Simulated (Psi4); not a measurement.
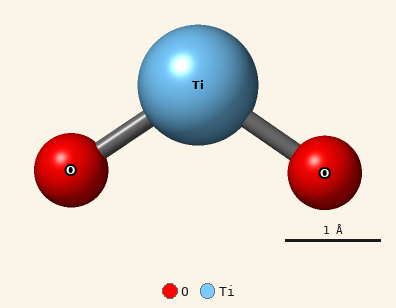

Fig. 1: The input geometry (ball-and-stick view, seen on its broad side). Sticks mark near contacts.

# TiO2 (charge +1): single-point calculation (part 1 of 2)

TiO2, charge +1, multiplicity 2, computed with OMP2/aug-cc-pVDZ, UHF (Psi4 1.11).

The geometry is that of the parent species in another charge or spin state. The geometry comes from this level: PBE0-D4/def2-TZVP.

Output:
```
Psi4 1.11 release

   => Loading Basis Set <=

    Name: AUG-CC-PVDZ
    Role: ORBITAL
    Keyword: BASIS

         ---------------------------------------------------------
                                   SCF
                              UHF Reference
                        1 Threads,   1525 MiB Core
         ---------------------------------------------------------

  ==> Geometry <==

    Molecular point group: c1
    Full point group: Cs

    Geometry (in Angstrom), charge = 1, multiplicity = 2:

       Center              X                  Y                   Z               Mass
    ------------   -----------------  -----------------  -----------------  -----------------
         O           -0.302415608232     1.422806772632     0.000000000000    15.994914619570
         TI          -0.302415608232    -0.204841227368     0.000000000000    47.947941980000
         O            1.208966620367    -0.808754399203     0.000000000000    15.994914619570

  Running in c1 symmetry.

  Rotational constants: A =      1.05458  B =      0.29018  C =      0.22756 [cm^-1]
  Rotational constants: A =  31615.64434  B =   8699.23319  C =   6822.09347 [MHz]
  Nuclear repulsion =  127.009911130306904

  Charge       = 1
  Multiplicity = 2
  Electrons    = 37
  Nalpha       = 19
  Nbeta        = 18

  ==> Algorithm <==

  SCF Algorithm Type is PK.
  DIIS enabled.
  MOM disabled.
  Fractional occupation disabled.
  Guess Type is SAD.
  Energy threshold   = 1.00e-09
  Density threshold  = 1.00e-08
  Integral threshold = 1.00e-12

  ==> Primary Basis <==

  Basis Set: AUG-CC-PVDZ
    Blend: AUG-CC-PVDZ
    Number of shells: 37
    Number of basis functions: 105
    Number of Cartesian functions: 119
    Spherical Harmonics?: true
    Max angular momentum: 3

  ==> Integral Setup <==

  Using in-core PK algorithm.
   Calculation information:
      Number of atoms:                   3
      Number of AO shells:              37
      Number of primitives:            228
      Number of atomic orbitals:       119
      Number of basis functions:       105

      Integral cutoff                 1.00e-12
      Number of threads:                 1

  Performing in-core PK
  Using 30974790 doubles for integral storage.
  We computed 247265 shell quartets total.
  Whereas there are 247456 unique shell quartets.

  ==> DiskJK: Disk-Based J/K Matrices <==

    J tasked:                  Yes
    K tasked:                  Yes
    wK tasked:                  No
    Memory [MiB]:             1144
    Schwarz Cutoff:          1E-12

  Minimum eigenvalue in the overlap matrix is 5.0724847394E-05.
  Reciprocal condition number of the overlap matrix is 9.4416724161E-06.
    Using symmetric orthogonalization.

  ==> Pre-Iterations <==

  SCF Guess: Superposition of Atomic Densities via on-the-fly atomic UHF (no occupation information).

   -------------------------
    Irrep   Nso     Nmo
   -------------------------
     A        105     105
   -------------------------
    Total     105     105
   -------------------------

  ==> Iterations <==

                        Total Energy        Delta E     RMS |[F,P]|

   @UHF iter SAD:  -996.47834957469502   -9.96478e+02   0.00000e+00
   @UHF iter   1:  -997.31277077603374   -8.34421e-01   9.17221e-03 ADIIS/DIIS
   @UHF iter   2:  -995.19453572166242    2.11824e+00   2.79444e-02 ADIIS/DIIS
   @UHF iter   3:  -997.77394718581104   -2.57941e+00   3.19895e-03 ADIIS/DIIS
   @UHF iter   4:  -997.82442869223530   -5.04815e-02   8.75188e-04 ADIIS/DIIS
   @UHF iter   5:  -997.83822667613151   -1.37980e-02   5.75131e-04 ADIIS/DIIS
   @UHF iter   6:  -997.85222010741018   -1.39934e-02   3.59275e-04 ADIIS/DIIS
   @UHF iter   7:  -997.85890289805286   -6.68279e-03   1.85764e-04 ADIIS/DIIS
   @UHF iter   8:  -997.86032234742515   -1.41945e-03   1.02181e-04 ADIIS/DIIS
   @UHF iter   9:  -997.86080577693463   -4.83430e-04   8.47464e-05 DIIS
   @UHF iter  10:  -997.86121733360642   -4.11557e-04   7.73667e-05 DIIS
   @UHF iter  11:  -997.86208852939126   -8.71196e-04   6.28255e-05 DIIS
   @UHF iter  12:  -997.86309138829552   -1.00286e-03   4.43995e-05 DIIS
   @UHF iter  13:  -997.86325017677143   -1.58788e-04   3.45517e-05 DIIS
   @UHF iter  14:  -997.86337492327175   -1.24747e-04   2.52543e-05 DIIS
   @UHF iter  15:  -997.86349411491960   -1.19192e-04   2.66846e-05 DIIS
   @UHF iter  16:  -997.86353375124816   -3.96363e-05   1.23848e-05 DIIS
   @UHF iter  17:  -997.86355612229488   -2.23710e-05   9.63019e-06 DIIS
   @UHF iter  18:  -997.86356006617575   -3.94388e-06   3.16806e-06 DIIS
   @UHF iter  19:  -997.86356054560497   -4.79429e-07   1.38241e-06 DIIS
   @UHF iter  20:  -997.86356060520450   -5.95995e-08   9.26178e-07 DIIS
   @UHF iter  21:  -997.86356063322785   -2.80234e-08   4.46082e-07 DIIS
   @UHF iter  22:  -997.86356064248218   -9.25434e-09   2.29504e-07 DIIS
   @UHF iter  23:  -997.86356064530582   -2.82364e-09   1.19143e-07 DIIS
   @UHF iter  24:  -997.86356064593826   -6.32440e-10   5.13113e-08 DIIS
   @UHF iter  25:  -997.86356064609549   -1.57229e-10   2.70736e-08 DIIS
   @UHF iter  26:  -997.86356064612619   -3.06954e-11   1.54522e-08 DIIS
   @UHF iter  27:  -997.86356064613028   -4.09273e-12   1.19669e-08 DIIS
   @UHF iter  28:  -997.86356064613767   -7.38964e-12   1.06306e-08 DIIS
   @UHF iter  29:  -997.86356064614824   -1.05729e-11   9.37235e-09 DIIS
  Energy and wave function converged.

  ==> Post-Iterations <==

   @Spin Contamination Metric:   5.882620699E-01
   @S^2 Expected:                7.500000000E-01
   @S^2 Observed:                1.338262070E+00
   @S   Expected:                5.000000000E-01
   @S   Observed:                5.000000000E-01

    Orbital Energies [Eh]
    ---------------------

    Alpha Occupied:

       1A   -183.638348     2A    -21.796291     3A    -20.866824
       4A    -20.866809     5A    -18.172598     6A    -18.160311
       7A    -18.160249     8A     -3.202509     9A     -2.152503
      10A     -2.134744    11A     -2.120315    12A     -1.563613
      13A     -1.540258    14A     -0.915484    15A     -0.857672
      16A     -0.828677    17A     -0.814830    18A     -0.801555
      19A     -0.801502

    Alpha Virtual:

      20A     -0.221622    21A     -0.163597    22A     -0.154519
      23A     -0.119592    24A     -0.089992    25A     -0.085998
      26A     -0.080979    27A     -0.071875    28A     -0.063350
      29A     -0.049531    30A     -0.049265    31A     -0.047666
      32A     -0.046377    33A     -0.041489    34A     -0.038907
      35A     -0.020900    36A     -0.014027    37A     -0.005091
      38A      0.034788    39A      0.042402    40A      0.043265
      41A      0.046553    42A      0.052229    43A      0.065307
      44A      0.067744    45A      0.116855    46A      0.128093
      47A      0.130428    48A      0.137421    49A      0.137650
      50A      0.141132    51A      0.149330    52A      0.151928
      53A      0.155472    54A      0.219723    55A      0.244346
      56A      0.261301    57A      0.264844    58A      0.297394
      59A      0.319011    60A      0.426356    61A      0.456090
      62A      0.611478    63A      0.655532    64A      0.694241
      65A      0.722431    66A      0.764312    67A      0.836970
      68A      0.843540    69A      0.865868    70A      0.890745
      71A      0.906051    72A      0.930930    73A      0.976105
      74A      0.976527    75A      1.031725    76A      1.045714
      77A      1.093125    78A      1.186359    79A      1.223873
      80A      1.242011    81A      1.245027    82A      1.245707
      83A      1.372069    84A      1.484331    85A      1.540109
      86A      1.656717    87A      1.746386    88A      1.811425
      89A      1.832099    90A      1.920203    91A      2.039927
      92A      2.213643    93A      2.223401    94A      2.516567
      95A      2.638551    96A      3.318250    97A      3.348886
      98A      3.355190    99A      3.369464   100A      3.406267
     101A      3.443279   102A      3.458002   103A      3.467037
     104A      3.754882   105A      3.827749

    Beta Occupied:

       1A   -183.637758     2A    -21.810389     3A    -20.825315
       4A    -20.825295     5A    -18.178941     6A    -18.177838
       7A    -18.177318     8A     -3.257570     9A     -2.229211
      10A     -2.207197    11A     -2.160749    12A     -1.408161
      13A     -1.388826    14A     -0.781194    15A     -0.754533
      16A     -0.754334    17A     -0.733727    18A     -0.714922

    Beta Virtual:

      19A     -0.231917    20A     -0.189920    21A     -0.188228
      22A     -0.178286    23A     -0.109256    24A     -0.091524
      25A     -0.090769    26A     -0.089727    27A     -0.073482
      28A     -0.061305    29A     -0.057855    30A     -0.050287
      31A     -0.049576    32A     -0.046734    33A     -0.042366
      34A     -0.038273    35A     -0.027665    36A     -0.012701
      37A     -0.006872    38A      0.017502    39A      0.038086
      40A      0.040045    41A      0.044898    42A      0.063139
      43A      0.068727    44A      0.079629    45A      0.127733
      46A      0.130705    47A      0.136848    48A      0.137856
      49A      0.141971    50A      0.146644    51A      0.153114
      52A      0.157402    53A      0.179542    54A      0.223869
      55A      0.244161    56A      0.260510    57A      0.276235
      58A      0.302018    59A      0.318097    60A      0.442874
      61A      0.451668    62A      0.606065    63A      0.645916
      64A      0.690220    65A      0.692740    66A      0.769032
      67A      0.848481    68A      0.863616    69A      0.867752
      70A      0.898783    71A      0.920128    72A      0.957114
      73A      0.977331    74A      0.983771    75A      1.049815
      76A      1.077795    77A      1.089658    78A      1.188396
      79A      1.260930    80A      1.268566    81A      1.269418
      82A      1.347235    83A      1.360189    84A      1.525881
      85A      1.571168    86A      1.662574    87A      1.747756
      88A      1.822927    89A      1.865785    90A      1.915840
      91A      2.039243    92A      2.204149    93A      2.224896
      94A      2.516674    95A      2.646392    96A      3.408779
      97A      3.442526    98A      3.449759    99A      3.460529
     100A      3.472633   101A      3.484845   102A      3.488737
     103A      3.547339   104A      3.790170   105A      3.865552

    Final Occupation by Irrep:
              A
    DOCC [    18 ]
    SOCC [     1 ]
    NA   [    19 ]
    NB   [    18 ]

  @UHF Final Energy:  -997.86356064614824

   => Energetics <=

    Nuclear Repulsion Energy =            127.0099111303069037
    One-Electron Energy =               -1612.3285784534396043
    Two-Electron Energy =                 487.4551066769844851
    Total Energy =                       -997.8635606461482439

  UHF NO Occupations:
  HONO-2 :   17  A 1.9924519
  HONO-1 :   18  A 1.6765646
  HONO-0 :   19  A 1.0000000
  LUNO+0 :   20  A 0.3234354
  LUNO+1 :   21  A 0.0075481
  LUNO+2 :   22  A 0.0054845
  LUNO+3 :   23  A 0.0037534

Computation Completed

Properties will be evaluated at   0.000000,   0.000000,   0.000000 [a0]

Properties computed using the SCF density matrix

 Multipole Moments:

 ------------------------------------------------------------------------------------
     Multipole            Electronic (a.u.)      Nuclear  (a.u.)        Total (a.u.)
 ------------------------------------------------------------------------------------

 L = 1.  Multiply by 2.5417464519 to convert [e a0] to [Debye]
 Dipole X            :         -3.0237697            1.1324462           -1.8913235
 Dipole Y            :         -2.0481777            0.7670625           -1.2811152
 Dipole Z            :         -0.0000000            0.0000000           -0.0000000
 Magnitude           :                                                    2.2843732

 ------------------------------------------------------------------------------------

	total time  =         72 seconds =       1.20 minutes
  Constructing Basis Sets for DFOCC...

   => Loading Basis Set <=

    Name: (AUG-CC-PVDZ AUX)
    Role: JKFIT
    Keyword: DF_BASIS_SCF

   => Loading Basis Set <=

    Name: (AUG-CC-PVDZ AUX)
    Role: RIFIT
    Keyword: DF_BASIS_CC

  Module DFOCC Options:
  ----------------------------------------------------------------------------
  ACTIVE                        => (empty)
  BASIS_RELATIVISTIC            => (empty)
  BENCH                         => (empty)
  CC_DIIS_MAX_VECS              => (empty)
  CC_DIIS_MIN_VECS              => (empty)
  CC_LAMBDA                     => (empty)
  CC_MAXITER                    => (empty)
  CC_TYPE                       => (empty)
  CHOLESKY                      => FALSE           !
  CHOLESKY_TOLERANCE            => (empty)
  CI_TYPE                       => (empty)
  COMPUT_S2                     => (empty)
  CUBEPROP_BASIS_FUNCTIONS      => (empty)
  CUBEPROP_FILEPATH             => (empty)
  CUBEPROP_ISOCONTOUR_THRESHOLD => (empty)
  CUBEPROP_ORBITALS             => (empty)
  CUBEPROP_TASKS                => (empty)
  CUBIC_BASIS_TOLERANCE         => (empty)
  CUBIC_BLOCK_MAX_POINTS        => (empty)
  CUBIC_GRID_OVERAGE            => (empty)
  CUBIC_GRID_SPACING            => (empty)
  CUTOFF                        => (empty)
  DDX                           => (empty)
  DEBUG                         => (empty)
  DERTYPE                       => (empty)
  DF_BASIS_CC                   => (empty)
  DIE_IF_NOT_CONVERGED          => (empty)
  DKH_ORDER                     => (empty)
  DOCC                          => (empty)
  DO_DIIS                       => (empty)
  DO_LEVEL_SHIFT                => (empty)
  DO_SCS                        => FALSE           !
  DO_SOS                        => FALSE           !
  E3_SCALE                      => (empty)
  EKT_IP                        => (empty)
  EXTERNAL_POTENTIAL_SYMMETRY   => (empty)
  E_CONVERGENCE                 => 1e-09           !
  FREEZE_CORE                   => (empty)
  FREEZE_CORE_POLICY            => (empty)
  FROZEN_DOCC                   => (empty)
  FROZEN_UOCC                   => (empty)
  HESS_TYPE                     => (empty)
  INTEGRAL_CUTOFF               => (empty)
  INTEGRAL_PACKAGE              => (empty)
  LEVEL_SHIFT                   => (empty)
```

Timing: the Psi4 run behind this (3 atoms in its input) took 3.6 min on one thread of AMD EPYC 7R43 (Zen 3). The command was `psi4 -i job.dat -o job.out -n 1`. The host was shared with other jobs, which can slow a run.
